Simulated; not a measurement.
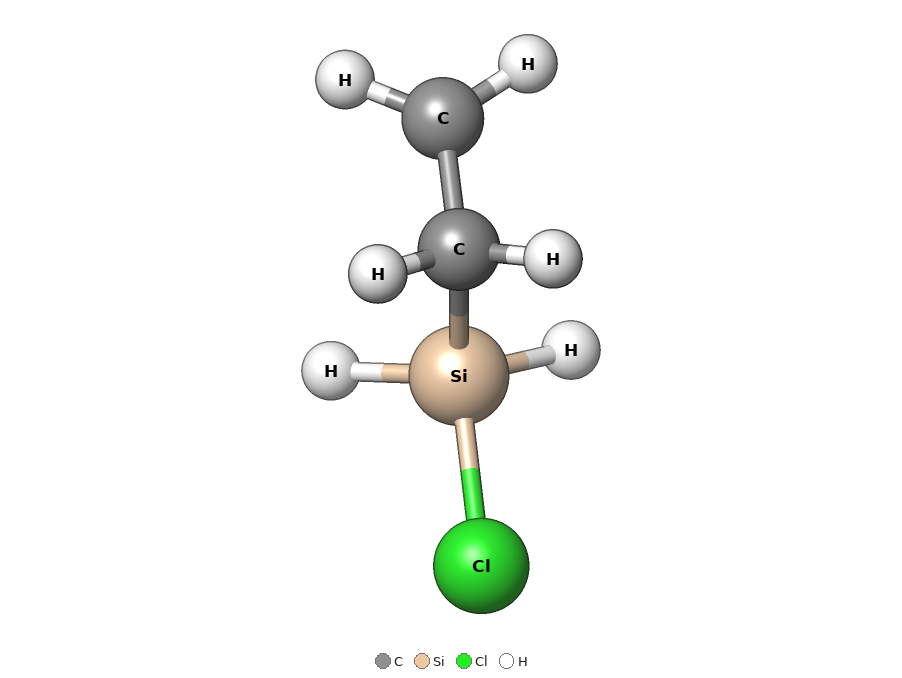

Rendered structure (ball-and-stick style).

The species is neutral and a spin doublet.

What is the molecular formula?

C2H6ClSi, 10 atoms: 2 carbon, 6 hydrogen, 1 chlorine and 1 silicon.

Name functional groups in it.

Among them: Si–H bond.

Give the symmetry (Schoenflies symbol).

Cs.

More results for the same structure follow; atom numbers are the same in all pictures, views and colours differ. The computed structure is the end point of a PBE0-D4/def2-TZVP optimisation.

## Dipole moment

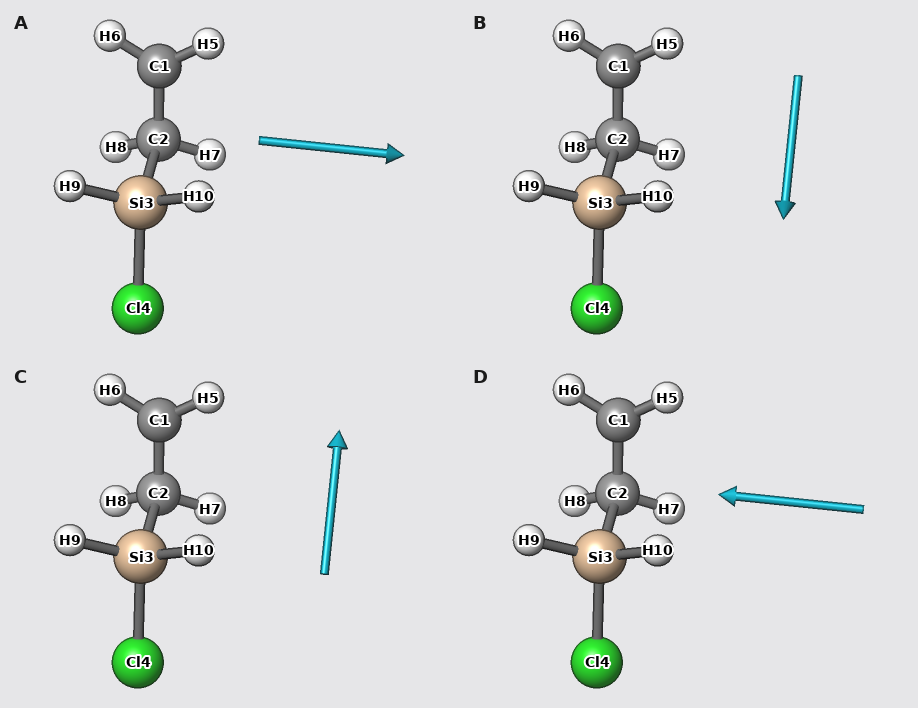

The same molecule four times, each with an arrow. Properties computed with UKS PBE0-D4/def2-TZVP.

Which arrow points along the dipole moment, from the negative to the positive end?

C. The dipole moment is 1.65 D; it points from the side of Cl4 to the side of H5, H6 (the outermost atoms at the two ends).

## Electronic properties

Properties computed with UKS r2SCANh-D4/def2-TZVPP.

Computed properties:

- HOMO energy (Kohn–Sham orbital): −5.61 eV
- ⟨S²⟩ of the determinant: 0.758
- dispersion correction: −5.3 kJ/mol

## Vibrations

Harmonic vibrations computed with UKS PBE0-D4/def2-TZVP at a stationary point of the same level.

List the wavenumbers.

24 modes: 92, 131, 234, 247, 493, 520, 531, 677, 702, 769, 854, 946, 957, 1093, 1120, 1237, 1430, 1468, 2242, 2252, 3052, 3113, 3172, 3277 cm⁻¹.

Wall-clock times with 10 atoms in the input: r2SCANh-D4/def2-TZVPP single point, 2.9 s; PBE0-D4/def2-TZVP relaxation, 8 s; PBE0-D4/def2-TZVP vibrational analysis, 54 s. They ran on 4 threads of AMD EPYC 9R45. Launch command: `dft run in.yaml --threads 4 --pin off --events-out ev --progress --plain --max-ram 10444MiB`. The times give a sense of scale, and aren't a controlled comparison. The hosts were shared with other jobs. The program was a development build.
